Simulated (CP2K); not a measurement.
# H2Se2 (SMILES [SeH][SeH]): a first try and a second

Aim: energy and gradient of H2Se2 at PM6.

The calculation is run with CP2K 2026.2.

## (1) The system as given

H2Se2: 4 atoms, total charge 0, spin state singlet. As SMILES, `[SeH][SeH]`. Geometry: a GFN2-xTB relaxation, a rough one for these elements and not checked as a minimum.

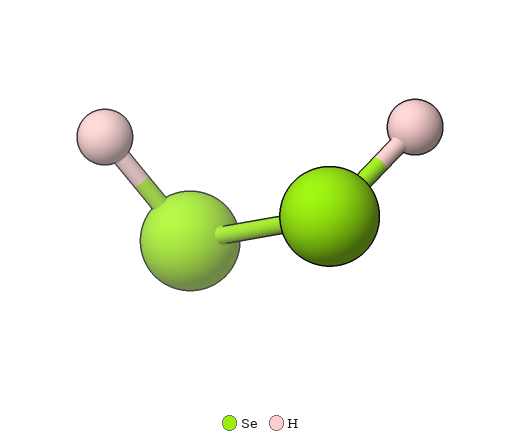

The structure, seen from a chosen angle (selenium green, hydrogen pink).

## (2) First attempt

Contents of molecule.pdb:

```
HETATM    1 Se   MOL A   1       0.477  -1.087   0.391  1.00  0.00          SE
HETATM    2 Se   MOL A   1       0.489   1.148  -0.047  1.00  0.00          SE
HETATM    3 H    MOL A   1      -0.836  -1.148   1.021  1.00  0.00           H
HETATM    4 H    MOL A   1      -0.130   1.086  -1.365  1.00  0.00           H
END
```

Contents of qs.inp:

```
&global
   project_name qs
   run_type ENERGY_FORCE
   print_level MEDIUM
&end global

&force_eval
   method QUICKSTEP
   &dft
      charge 1
      multiplicity 1
      &qs
         method PM6
         eps_default 1.0E-10
         &se
            &coulomb
               cutoff [angstrom] 50
               rc_range [angstrom] 0
            &end coulomb
            &exchange
               cutoff [angstrom] 50
               rc_range [angstrom] 0
            &end exchange
         &end se
      &end qs
      &poisson
         periodic NONE
         poisson_solver ANALYTIC
      &end poisson
      &scf
         scf_guess ATOMIC
         eps_scf 1.0E-06
         max_scf 80
         added_mos 8
         &diagonalization
            algorithm STANDARD
         &end diagonalization
         &mixing
            method DIRECT_P_MIXING
            alpha 0.4
         &end mixing
      &end scf
      &print
         &moments
            periodic F
            reference COM
            max_moment 1
         &end moments
         &mo ON
            energies T
            occupation_numbers T
            ndigits 6
            &each
               qs_scf 0
            &end each
            add_last NUMERIC
         &end mo
         &hirshfeld OFF
         &end hirshfeld
      &end print
   &end dft
   &subsys
      # vacuum box
      &cell
         abc [angstrom] 11.3 12.3 12.4
         periodic NONE
      &end cell
      &topology
         coord_file_name molecule.pdb
         coord_file_format PDB
         conn_file_format OFF
         &center_coordinates
         &end center_coordinates
      &end topology
   &end subsys
   &print
      &forces ON
      &end forces
   &end print
&end force_eval
```

Run with:

```sh
$ OMP_NUM_THREADS=1 cp2k.psmp -i qs.inp -o qs.out
```

The program printed:

```text
CP2K| version string:                                       CP2K version 2026.2
 CP2K| Input file name                                                    qs.inp

[... 46 lines left out ...]
 ===== Routine Calling Stack =====

            2 qs_init_subsys
            1 CP2K

Program received signal SIGABRT: Process abort signal.

Backtrace for this error:
#0  0x49f71686f957 in ???
#1  0x49f737124cac in __pthread_kill_implementation
#2  0x49f7370cbfb7 in raise
#3  0x49f7370b5d37 in abort
#4  0x49f716f42d83 in ???
#5  0x49f716f44297 in ???
#6  0x49f716f44497 in ???
#7  0x49f716b12323 in ???
#8  0x49f716b15af3 in ???
#9  0x49f71691546f in ???
#10  0x49f7171f6783 in ???
#11  0x49f7171f9d0b in ???
#12  0x49f716910db3 in ???
#13  0x49f71690ef13 in ???
#14  0x49f7370b6573 in __libc_start_call_main
#15  0x49f7370b6657 in __libc_start_main_impl
#16  0x49f71690f06f in ???
#17  0xffffffffffffffff in ???
```

It took 0.35 s on 1 thread of Arm Neoverse N1, shared host; peak memory 0.13 GiB.

## (3) Diagnosis

The run ended with an error.

The log says `\___/            Use the LSD option for an odd number of electrons`. Cause: the electron count doesn't fit the spin or reference typed: an even count needs an odd multiplicity, an odd count an even one. To mend it: charge 0 in place of 1.

## (4) Try two

molecule.pdb is that of step 2.

Contents of molecule.inp:

```
&FORCE_EVAL
 METHOD Quickstep
 &DFT
  ! Quickstep
  &QS
   METHOD PM6
   EPS_DEFAULT 1.0E-10
   &SE
    &COULOMB
     CUTOFF [angstrom] 50
     RC_RANGE [angstrom] 0
    &END COULOMB
    &EXCHANGE
     CUTOFF [angstrom] 50
     RC_RANGE [angstrom] 0
    &END EXCHANGE
   &END SE
  &END QS
  ! cluster boundary conditions
  &POISSON
   PERIODIC NONE
   POISSON_SOLVER ANALYTIC
  &END POISSON
  ! SCF settings
  &SCF
   SCF_GUESS ATOMIC
   EPS_SCF 1.0E-06
   MAX_SCF 80
   ADDED_MOS 8
   &DIAGONALIZATION
    ALGORITHM STANDARD
   &END DIAGONALIZATION
   &MIXING
    METHOD DIRECT_P_MIXING
    ALPHA 0.4
   &END MIXING
  &END SCF
  ! extra output
  &PRINT
   &MOMENTS
    PERIODIC F
    REFERENCE COM
    MAX_MOMENT 1
   &END MOMENTS
   &MO ON
    ENERGIES T
    OCCUPATION_NUMBERS T
    NDIGITS 6
    &EACH
     QS_SCF 0
    &END EACH
    ADD_LAST NUMERIC
   &END MO
   &HIRSHFELD OFF
   &END HIRSHFELD
  &END PRINT
 &END DFT
 ! structure
 &SUBSYS
  &CELL
   ABC 11.3 12.3 12.4
   PERIODIC NONE
  &END CELL
  &TOPOLOGY
   COORD_FILE_NAME molecule.pdb
   COORD_FILE_FORMAT PDB
   CONN_FILE_FORMAT OFF
   &CENTER_COORDINATES
   &END CENTER_COORDINATES
  &END TOPOLOGY
 &END SUBSYS
 &PRINT
  &FORCES ON
  &END FORCES
 &END PRINT
&END FORCE_EVAL

&GLOBAL
 PROJECT_NAME molecule
 RUN_TYPE ENERGY_FORCE
 PRINT_LEVEL MEDIUM
&END GLOBAL
```

Run with:

```sh
$ OMP_NUM_THREADS=1 cp2k.psmp -i molecule.inp -o molecule.out
```

The program printed:

```text
CP2K| version string:                                       CP2K version 2026.2
 CP2K| Input file name                                              molecule.inp

[... 38 lines left out ...]
 *** warning.                                                              ***
[... 115 lines left out ...]
  *** SCF run converged in    14 steps ***
[... 9 lines left out ...]
  Heat of formation [kcal/mol]:                                 9.27320858489363
[... 23 lines left out ...]
 SE_DIPOLE| Moment [a.u.]           0.50844478       0.03261520       0.18097352
[... 1 line left out ...]
 SE_DIPOLE| Derivative [a.u.]       0.00000000       0.00000000       0.00000000
[... 43 lines left out ...]
 -------------------------------------------------------------------------------
```

It took 0.46 s on 1 thread of Arm Neoverse N1, shared host; peak memory 0.13 GiB.

## (5) Outcome

Level: PM6.

| quantity | value |
| --- | --- |
| total energy | -11.38746 Eh |
| dipole moment | 1.37 D |
| HOMO energy | -9.00 eV |
| LUMO energy | -1.68 eV |
| HOMO–LUMO gap | 7.32 eV |
| heat of formation | 9.3 kcal/mol |
| largest force on an atom | 2.375 eV/Å |

The largest force is 2.37 eV/Å: the shape isn't a stationary point for this species at this level.
